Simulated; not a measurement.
# ZrS2 (1T monolayer): a many-body input that goes wrong, and its mend

What is wrong with this input for ZrS2 (1T monolayer)?

Method: G0W0 on LDA, plane waves, PAW.

**1. The starting structure**

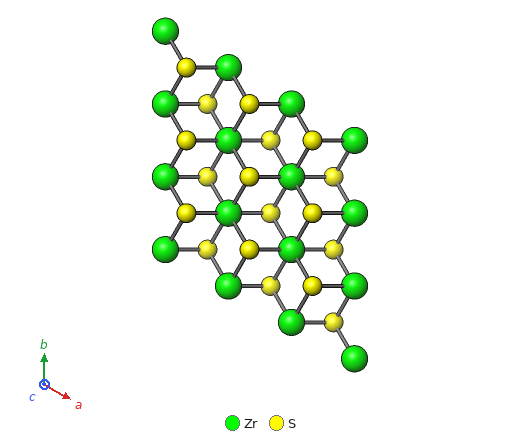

The starting structure, seen from above (zirconium green, sulfur yellow). 3×3×1 cells are drawn. Some periodic images of atoms are drawn too.

The cell holds 3 atoms: 1 Zr and 2 S. Cell: a = 3.611 Å, b = 3.611 Å, c = 28.900 Å, α = 90.0°, β = 90.0°, γ = 120.0°. Vacuum lies along c.

The structure was relaxed with LDA. The runs that relaxed it are not among those shown. The default PAW set here is soft_2. Its files were made with PBE. The Coulomb interaction is cut off across the vacuum.

**2. First try**

input.yaml reads:

```yaml
crystal:
  lattice:
    - [3.6110148621, 0.0, 0.0]
    - [-1.8055074311, 3.127230604, 0.0]
    - [0.0, 0.0, 28.9]
  atoms:
    - { symbol: Zr, position: [0.0, 0.0, 0.5] }
    - { symbol: S, position: [0.3333333333, 0.6666666667, 0.5497185751] }
    - { symbol: S, position: [0.6666666667, 0.3333333333, 0.4502814249] }
  periodic: [true, true, false]
kpoints:
  mp_grid: { grid: [6, 6, 1] }
hamiltonian:
  xc: lda
scf:
  occupations: { method: fixed }
gw:
  n_empty_bands: 344
  ecut_chi: 3000
  qp_bands: [v2, c2]
  qp_kpoints: band_edges
  screening: { model: contour_deformation }
  ecutfock_ratio: 1
```

Run with:

```console
$ dft run input.yaml --threads 3 --pin off --max-ram 92160MiB --backend cpu --events-out ev --progress --plain --runs-dir out
```

Numbers of over 12 decimals in the logs are rounded to 6 here.

Log:

```text
Error: inconsistent input (gw.ecut_chi, gw.ecutfock_ratio, basis.ecutwfc): ecut_chi = 3000.000 eV exceeds the pair-density box cutoff, ecutfock_ratio times the 420.000 eV up to which the run holds plane waves, 420.000 eV; raise gw.ecutfock_ratio or lower gw.ecut_chi
```

Wall time 0.13 s (3 threads of AMD EPYC 7R13 (Zen 3), shared host); peak memory 0.091 GiB.

**What went wrong?**

The program refused the input before any cycle.

The program's message: “Error: inconsistent input (gw.ecut_chi, gw.ecutfock_ratio, basis.ecutwfc): ecut_chi = 3000.000 eV exceeds the pair-density box cutoff, ecutfock_ratio times the 420.000 eV up to which the run holds pla …”

The fault: screening cutoff above the basis. The screening basis can't pass the cutoff that the input grants to pair densities.

**3. A better input**

Now the one-shot GW correction: screening in the RPA, then the self-energy of the levels asked for.

Edit input.yaml of step 2 so:

```diff
@@ -17,4 +17,4 @@
 gw:
-  n_empty_bands: 344
-  ecut_chi: 3000
+  n_empty_bands: 397
+  ecut_chi: 66.0
   qp_bands: [v2, c2]
@@ -22,2 +22 @@
   screening: { model: contour_deformation }
-  ecutfock_ratio: 1
```

Run with:

```console
$ dft run input.yaml --threads 3 --pin off --max-ram 92160MiB --backend cuda --events-out ev --progress --plain --runs-dir out --devices 1 --max-vram 13GiB
```

Log:

```text
GPUs: using 1 of 1 available (devices: 1).
[...]
device memory: the entry about to start is reckoned to put 2.0 GiB on a device that reports 53.0 GiB free (of which the cap on the GPU budget leaves the run 13.0 GiB)
GPU FFT provider: cuFFT
GPU libraries: cuBLAS 13.8.2, cuFFT 12.4.0, cuSOLVER 12.3.4
Crystal: 3 atoms, lattice volume = 326.353 Å³
Basis set: ecut = 420 eV, 6301 PW (Γ)
Bands: 16, of which v1, the nominal top of the filled ones, is band 12 counted from 1 (11 counted from 0)
Symmetry: 12 space group operations
[...]
k-points: 7 of 36
[...]
GPU buffer pool allocated for 125000 grid points (all kernels)
GPU transforms: local potential and band sums: pruned to the plane-wave sphere, on 25×25×200
[...]
SCF iter   1: F=—  HF=-5821.121701 eV  |F-HF|=—  |Δ(HF+E_count)|=         —  Δρ=2.90e-3  dr2=3.78e-2  ethr=1.77e-3  ⟨swp⟩=7.6  Hψ=727  notcnv=0  defer=14
[...]
0    11     -6.5022   -18.1489     1.7551   -16.1531  0.7077    -6.7451    -6.7428  root
     0    12     -6.5022   -18.1489     1.7551   -16.1531  0.7077    -6.7451    -6.7428  root
     0    13     -4.9458   -10.5045    -4.7594   -16.2747  0.7107    -3.8725    -3.9350  root
     0    14     -4.9458   -10.5045    -4.7594   -16.2747  0.7107    -3.8725    -3.9350  root
     1    11     -7.1335   -17.6075     1.6196   -15.7752  0.7021    -7.3481    -7.3462  root
     1    12     -7.0019   -17.5295     2.1312   -15.0767  0.6954    -7.3283    -7.3235  root
     1    13     -4.9320   -10.3377    -4.4720   -15.7432  0.7101    -3.9428    -3.9985  root
     1    14     -4.1394   -11.0067    -4.8537   -16.8204  0.6948    -3.1150    -3.1795  root
[...]
5    11     -8.4146   -17.9519     2.4710   -15.1923  0.6700    -8.7070    -8.7031  root
     5    12     -7.6898   -17.8886     2.4043   -15.1508  0.6828    -8.0295    -8.0232  root
     5    13     -4.7112   -10.4539    -4.3546   -15.6925  0.7041    -3.7766    -3.8272  root
     5    14     -3.4618   -10.5844    -5.2677   -16.8270  0.6826    -2.4269    -2.4870  root
[key lines of the parts left out:]
SCF converged after 8 iterations
Free energy (F): -5821.115101 eV
Fermi energy:    -6.502166 eV
```

Wall time 21 s (1 × NVIDIA H100 80GB HBM3 (shared by 6 runs) with 3 threads); peak memory 1.7 GiB; 22 s of CPU time.

This step gave:

| Item | Value |
| --- | --- |
| bands summed | 409 |
| plane waves in the screening matrix | 417 |
| q-points in the mesh | 36 |
| G0W0 gap on the mesh | 2.079 eV |
| k of the valence top | 0, 0, 0 |
| k of the conduction bottom | 0, -0.5, 0 |
| starting gap on the mesh | 0.9784 eV |
| Z at the valence top | 0.7077 |
| Z at the conduction bottom | 0.7136 |
| least direct G0W0 gap on the computed points | 2.808 eV |

The gap on the mesh goes from 0.98 eV to 2.08 eV, a correction of +1.10 eV. Between the two edge states, bare exchange in place of the xc potential would open the gap by 6.81 eV, and correlation takes back 5.71 eV.

**4. Results**

```yaml
first_try: refused after 0.13 s
better_run: G0W0 gap on the mesh 2.08 eV (6×6×1 mesh, 397 empty bands, screening to 66 eV)
```

What this shows: The second run differs in: empty bands, screening cutoff (eV) and ecutfock ratio. Bands and cutoff are finite, so the gap is not at the basis limit. The miss can reach some tenths of an eV and take either sign; the mesh is an error of its own. The mesh in the plane is coarse for a sheet; gap and any exciton binding can still move on denser ones. The many-body steps are scalar-relativistic: spin-orbit coupling is not in them.

[Paths, hosts, dates, memory and timing lines, banners, echoed tables and standing remarks are left out of the program output.]

[Logs are printed without paths, hosts, clocks, repeated set-up lines and the standing remarks that a program may print on its own settings, such as how far it seeks lower states.]

[Runs of the session that timed out or met a known fault of the program may be left out.]

[Cells called generated may have been cut or substituted from an entry of the Crystallography Open Database or the Materials Project.]

[Hosts, paths, dates, database ids (printed as entryN), source tags and the programs' standing remarks are cut or masked in the printed files.]
